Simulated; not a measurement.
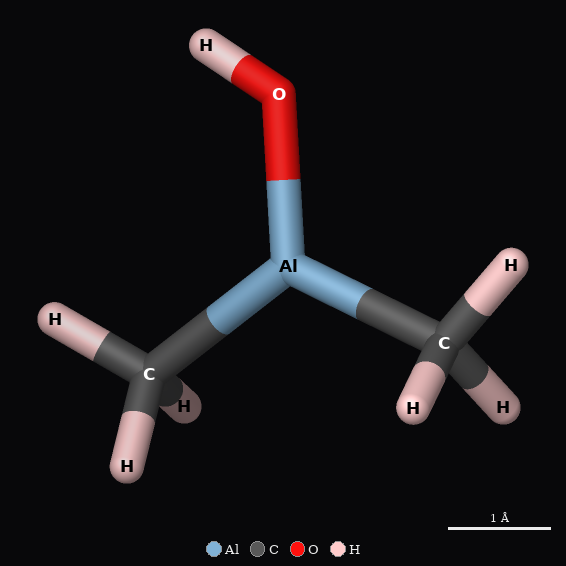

Stick drawing of a structure. Every bond is drawn as one stick, whatever its order.

The computed structure is the end point of a PBE0-D4/def2-TZVP optimisation.

What does the picture show?

It has 11 atoms: 2 carbon, 7 hydrogen, 1 aluminium and 1 oxygen (C2H7AlO). The point group is C1. Coordination: 1 Al trigonal planar; 2 C tetrahedral; 1 O bent.

The parts below concern this one geometry. Atoms keep their numbers from picture to picture.

## Shape

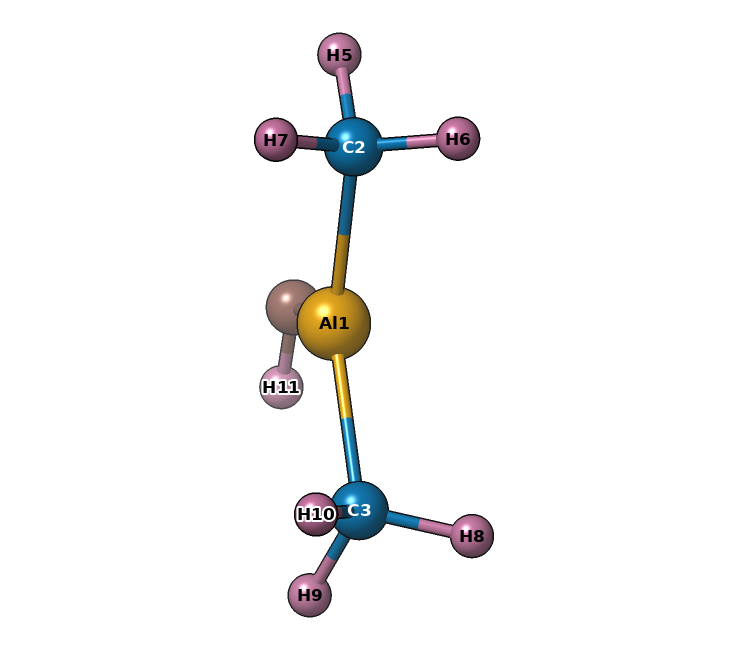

O4 lies behind Al1. The molecule seen a little off the Al1–O4 bond, Al1 in front. Depth is shown by fading: the farther an atom, the more it takes the colour of the background.

> What is the torsion angle C2–Al1–O4–H11? The sign is positive where the front bond must turn clockwise to cover the back bond.

180°, antiperiplanar (anti).

## Electronic properties

Method: RKS PBE0-D4/def2-TZVPP.

What does the calculation give?

- HOMO energy (Kohn–Sham orbital): −7.63 eV
- LUMO energy (Kohn–Sham orbital): 0.10 eV
- HOMO–LUMO gap: 7.73 eV
- dispersion correction: −13.5 kJ/mol

## Vibrations

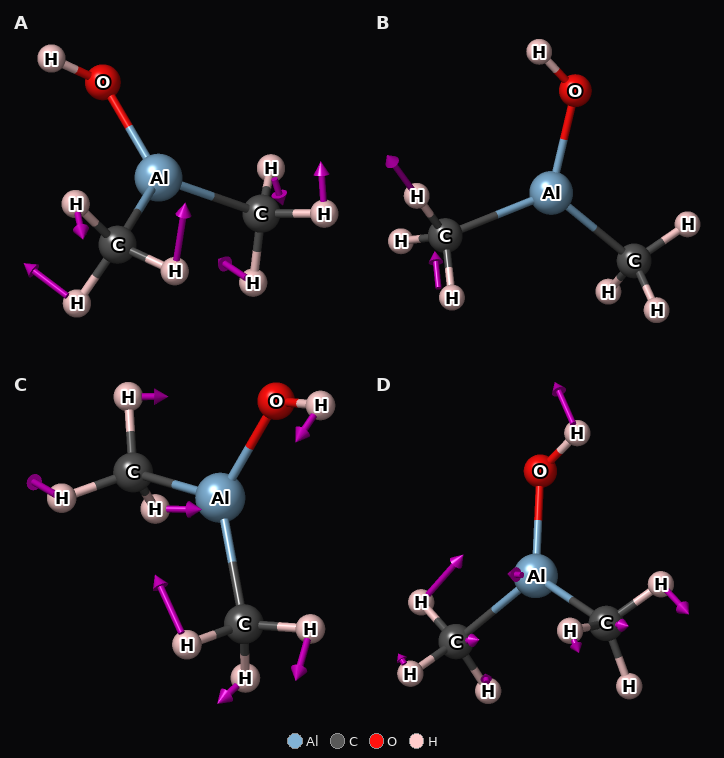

4 normal modes of one molecule or complex, as arrows. Harmonic vibrations computed with RKS PBE0-D4/def2-TZVP at a stationary point of the same level.

> Match the panels to the wavenumbers 585 cm⁻¹, 739 cm⁻¹, 1445 cm⁻¹, 3126 cm⁻¹.

A: 1445 cm⁻¹, H–C–H bending
B: 3126 cm⁻¹, out-of-phase stretching of 2 C–H bonds
C: 585 cm⁻¹, Al–C–H bending
D: 739 cm⁻¹

## Charges

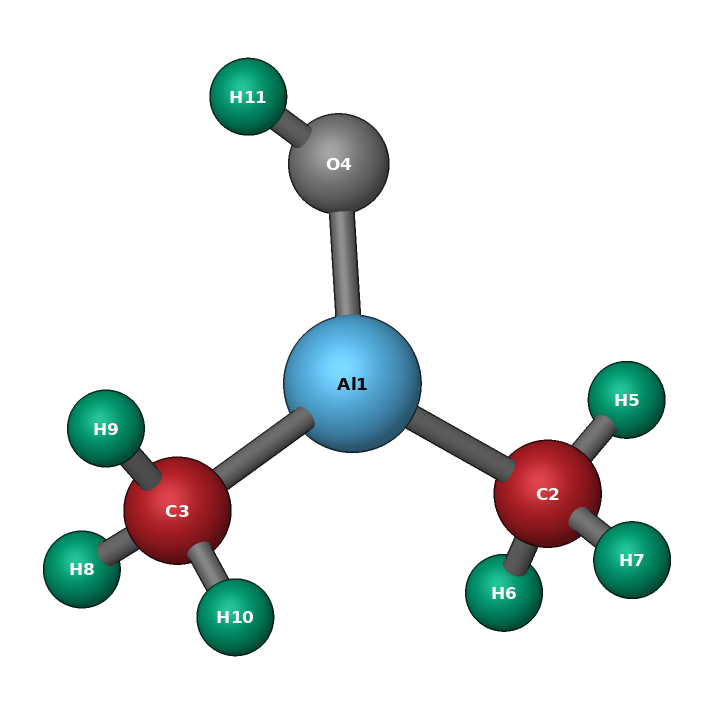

The questions are on Mulliken charges. Level of theory: RKS PBE0-D4/def2-TZVP.

List the Mulliken charges.

```
atom  value (e)
 Al1       0.64
  C2      −0.63
  C3      −0.62
  O4      −0.55
  H5       0.15
  H6       0.14
  H7       0.14
  H8       0.14
  H9       0.14
 H10       0.14
 H11       0.31
```

## Dipole moment

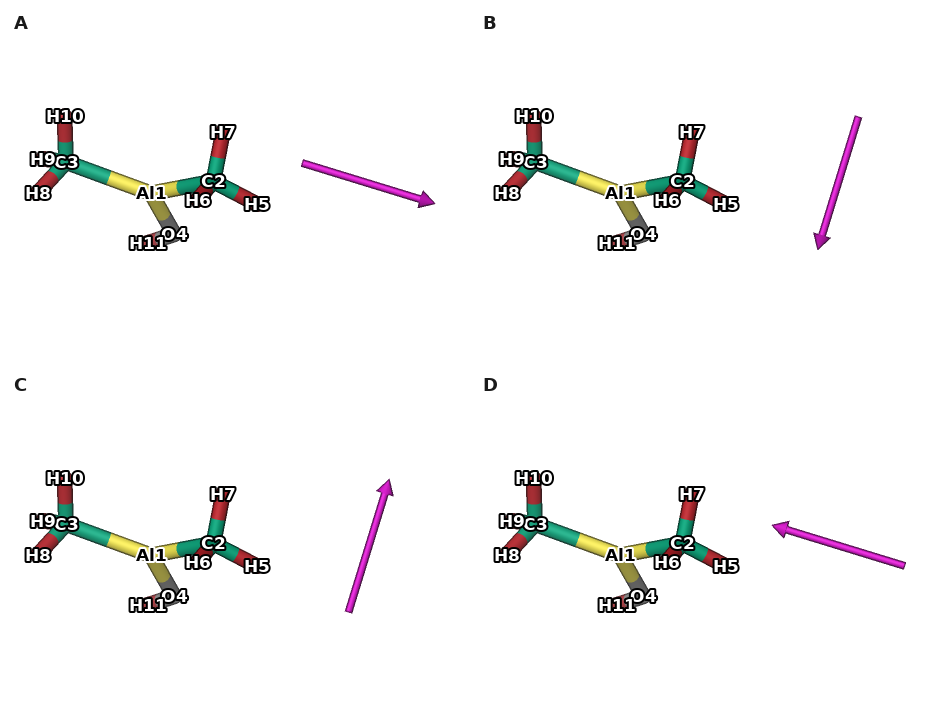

The same molecule four times, each with an arrow. Level of theory: RKS PBE0-D4/def2-TZVP.

> Which arrow points along the dipole moment, from the negative to the positive end?

D. The dipole moment is 1.32 D; it points from the side of H5 to the side of H9 (the outermost atoms at the two ends).

Mulliken values depend strongly on the basis set and can even reverse the polarity of a bond.

Wall-clock times with 11 atoms in the input: PBE0-D4/def2-TZVPP, 1 s; PBE0-D4/def2-TZVP relaxation, 22 s; PBE0-D4/def2-TZVP vibrational analysis, 46 s. They ran on 8 threads of Arm Neoverse V2. Launch command: `dft run in.yaml --threads 8 --pin off --events-out ev --progress --plain --max-ram 19148MiB`. The times give a sense of scale, and aren't a controlled comparison. The hosts were shared, and the program was a development build.
